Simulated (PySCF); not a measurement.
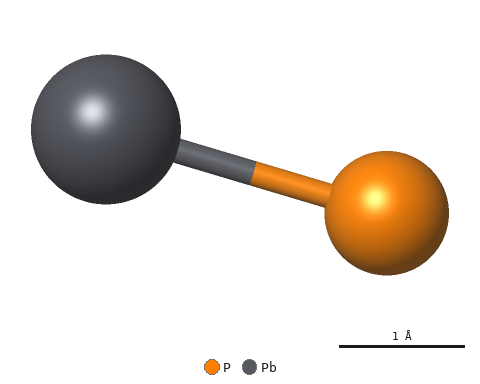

A diatomic species, drawn at its PBEsol/def2-SVPD bond length. The species has charge −1 and is a spin singlet. Program: PySCF 2.14.0; P def2-SVPD, Pb def2-SVPD with ECP60; scalar-relativistic core potentials.

Give the equilibrium distance, the harmonic wavenumber and the dissociation energy to ground-configuration atoms with CCSD(T)/def2-SVPD; HF/def2-SVPD; LC-wPBE/def2-SVPD; PBE/def2-SVPD; PBE0/def2-SVPD; PBEsol/def2-SVPD; r2SCAN/def2-SVPD.

The species is PbP(-).

```csv
level,r_e (Å),ω_e (cm⁻¹),D_e (eV)
CCSD(T)/def2-SVPD,2.390,382,5.02
HF/def2-SVPD,2.303,471,2.46
LC-wPBE/def2-SVPD,2.278,479,4.19
PBE/def2-SVPD,2.368,400,5.41
PBE0/def2-SVPD,2.333,430,4.93
PBEsol/def2-SVPD,2.352,409,5.73
r2SCAN/def2-SVPD,2.347,418,4.99
```

The run warned: large T1 diagnostic.
